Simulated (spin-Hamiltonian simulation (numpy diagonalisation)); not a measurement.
# Powder EPR of Pb³⁺ at 9.5 GHz

The curve is the simulated first-derivative EPR signal of Pb³⁺ (an ion with a single 6s electron) in a powder at 9.5 GHz. The parameters are chosen ones, not those of a real sample.

| parameter | value |
| --- | --- |
| electron spin S | 1/2 |
| g along x, y, z | 2.0268, 2.0270, 2.0297 |
| A(²⁰⁷Pb) along x, y, z (MHz) | 26480, 26500, 26140 |
| isotopes | natural (22.1 % ²⁰⁷Pb) |
| microwave frequency (GHz) | 9.5 |
| line width, peak to peak (mT) | 6.2 |

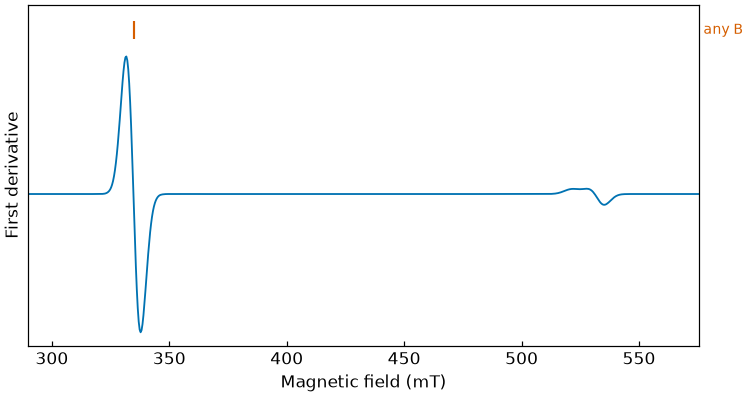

The mark above the curve shows the computed position, which hardly depends on the direction of the field, hyperfine splitting left out.

## Read from the plot

1. Where do ²⁰⁷Pb atoms absorb, and why not evenly on both sides of 335 mT?

## Answers

1. At 520.9 mT for a field along z. The hyperfine coupling of 26.4 GHz isn't small beside the microwave quantum of 9.5 GHz, so electron and nuclear spin don't follow the field separately.
